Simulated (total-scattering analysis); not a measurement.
# Pair distribution function of zinc-blende InP

The sample is zinc-blende InP at 1090 K, 64 atoms in a periodic box. The method: ab initio molecular dynamics, DFT, PBEsol, plane waves, PAW, Langevin thermostat, no spin, fixed volume, run in the unnamed code. The density is 4.71 g/cm³, the mean pressure 0.8 GPa. All curves are averages over 2.1 ps.

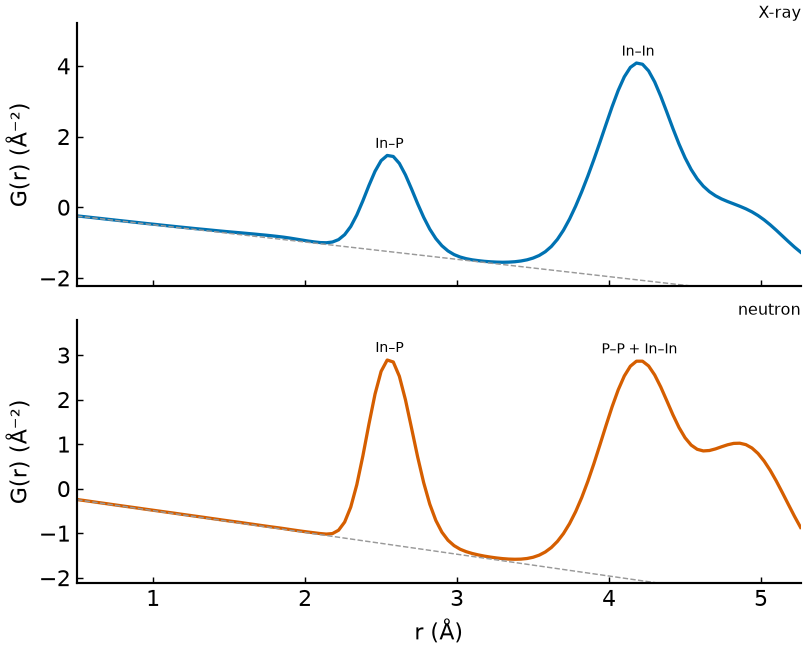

In the X-ray curve the peak at 2.55 Å comes mainly from In–P pairs and that at 4.19 Å from In–In pairs. In the neutron curve the peak at 2.55 Å comes mainly from In–P pairs and that at 4.20 Å from P–P and In–In pairs together. X-rays bring out In–In (59 % of their weight at Q = 0, 20 % for neutrons), neutrons P–P (31 % against 5 %). The dashed line is −4πρ₀r, with 0.0389 atoms per Å³; G(r) runs along it at small r, where there are no pairs. The curves include the broadening of a measurement up to Q = 25 Å⁻¹ with a Lorch window.

Unless a measurement is named, the values are calculated.

Cost of the run (unnamed code, dynamics stopped short of 1156 steps, PBEsol, InP, 64 atoms, k-mesh 1×1×1, cutoff 420 eV): 85 min of wall time on 4 threads of Intel Xeon 6975P-C (Granite Rapids), shared host.
